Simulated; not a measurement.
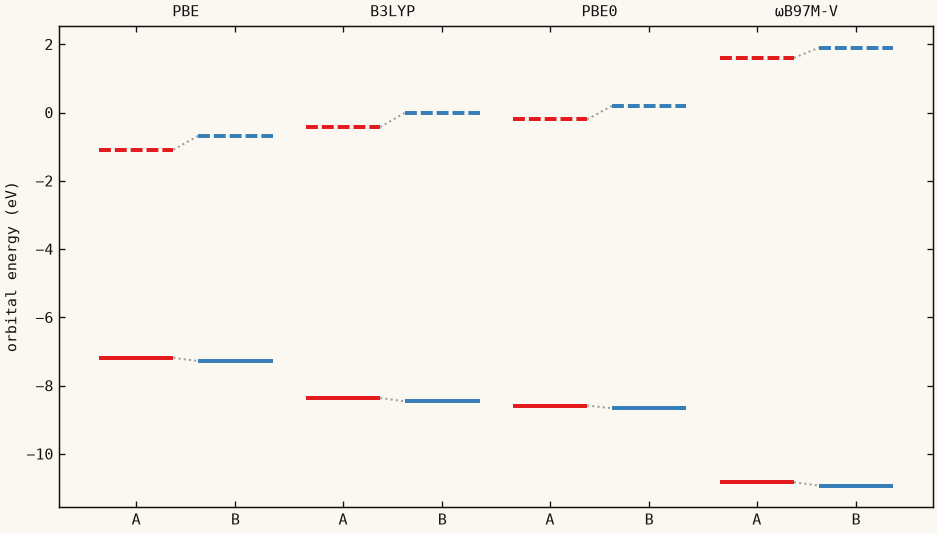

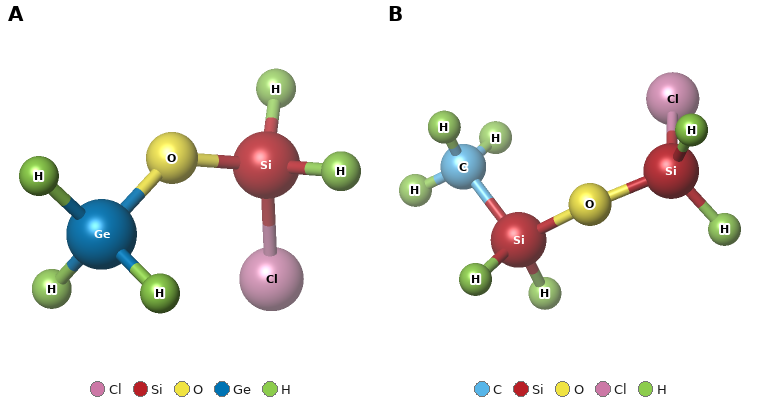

One change: A, GeSiH₅OCl (SMILES Cl[SiH2][O][GeH3]), becomes B, CH₇ClOSi₂ (SMILES C[SiH2]O[SiH2]Cl). GeH₃ on O is replaced by CH₅Si (bound through Si). HOMO (solid) and LUMO (dashed) computed in def2-TZVPP at PBE0-D4/def2-TZVP geometries, both minima by their frequencies, gas phase. Empty levels above zero depend strongly on the basis.

Question: What does the change do to HOMO and LUMO?

Answer: PBE: the HOMO falls by 0.09 eV, the LUMO rises by 0.41 eV, and the separation goes from 6.10 to 6.60 eV. B3LYP: the HOMO falls by 0.09 eV, the LUMO rises by 0.42 eV, and the separation goes from 7.94 to 8.46 eV. PBE0: the HOMO falls by 0.08 eV, the LUMO rises by 0.40 eV, and the separation goes from 8.38 to 8.86 eV. ωB97M-V: the HOMO falls by 0.10 eV, the LUMO rises by 0.30 eV, and the separation goes from 12.43 to 12.83 eV.

Question: Do the functionals agree on the effect?

Answer: They agree on the direction for both levels; the HOMO shift lies between −0.10 and −0.08 eV and the LUMO shift between 0.30 and 0.42 eV, while the separations themselves differ by up to 6.3 eV between functionals.

Known limits of this run: one conformer of each flexible molecule.
